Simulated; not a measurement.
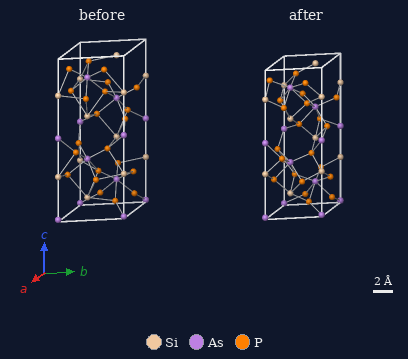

The structure of crystalline SiAsP3 (built on the NaNbO3-161 type type) before (left) and after (right) a relaxation, at one scale.

A ball-and-stick model of the conventional cell (3 times the calculation's cell), seen slightly off an axis. Lengths and directions refer to the drawn axes.

The calculation used an electronic-structure code, DFT, PBEsol, plane waves, PAW.

Input file:
```yaml
crystal:
  lattice:
    - [3.53758912, 2.04242803, 5.94621792]
    - [-3.53758912, 2.04242803, 5.94621792]
    - [0.0, -4.08485607, 5.94621792]
  atoms:
    - { symbol: Si, position: [0.72434211, 0.72434211, 0.72434211] }
    - { symbol: Si, position: [0.22434211, 0.22434211, 0.22434211] }
    - { symbol: As, position: [0.9870835, 0.9870835, 0.9870835] }
    - { symbol: As, position: [0.4870835, 0.4870835, 0.4870835] }
    - { symbol: P, position: [0.75794767, 0.32719255, 0.17493517] }
    - { symbol: P, position: [0.17493517, 0.75794767, 0.32719255] }
    - { symbol: P, position: [0.32719255, 0.17493517, 0.75794767] }
    - { symbol: P, position: [0.82719255, 0.25794767, 0.67493517] }
    - { symbol: P, position: [0.25794767, 0.67493517, 0.82719255] }
    - { symbol: P, position: [0.67493517, 0.82719255, 0.25794767] }
kpoints:
  mp_grid: { grid: [4, 4, 4] }
hamiltonian:
  xc: pbesol
scf:
  occupations: { method: fermi_dirac, width: 0.03 }
relax:
  f_tol: 0.01
  cell: {}
  max_steps: 120
```

Run as
```bash
dft run input.yaml --threads 4 --pin off --max-ram 4608MiB --backend cpu --events-out ev --progress --plain --runs-dir out
```

**Describe what moved and what it gained.**

Over 8 accepted moves (9 points after the start) the energy falls by 9.239 eV per cell of the calculation. The largest force component goes from 0.97 to 0.0022 eV/Å. The pressure goes from −11.74 to −0.02 GPa. At 1 point the geometry stayed and the basis and grid were re-selected for the new cell (energy shift of 5.4 meV per cell of the calculation at most each time). The largest moves relative to the cell, 0.60 Å, are those of P5, P6, P7, P8, P9 and P10. P10 goes roughly along [−1 −2 0]. Largest moves by element: P 0.60 Å, Si 0.47 Å, As 0.01 Å. The volume changes by −32.6 %, with a = b 7.075 → 6.068 Å (−14.2 %), c 17.839 → 16.346 Å (−8.4 %). Near-neighbour distances that change, for instance: Si1–P10 3.221 → 2.410 Å, Si1–P5 3.043 → 2.339 Å, As3–P5 2.739 → 2.510 Å, As3–P10 2.451 → 2.445 Å. Bond angles that change, for instance: As3–P10–As4 153.4° → 127.2°, P5–As3–P9 168.8° → 157.0°, P8–As3–P9 98.2° → 105.9°. The space group stays R3c (No. 161).

Timing: the PBEsol relaxation behind this (10 atoms in its input) took 25 s of wall time on 4 threads of Arm Neoverse V2, with a peak memory of 0.65 GiB. The host was shared with other jobs. The program was a development build.
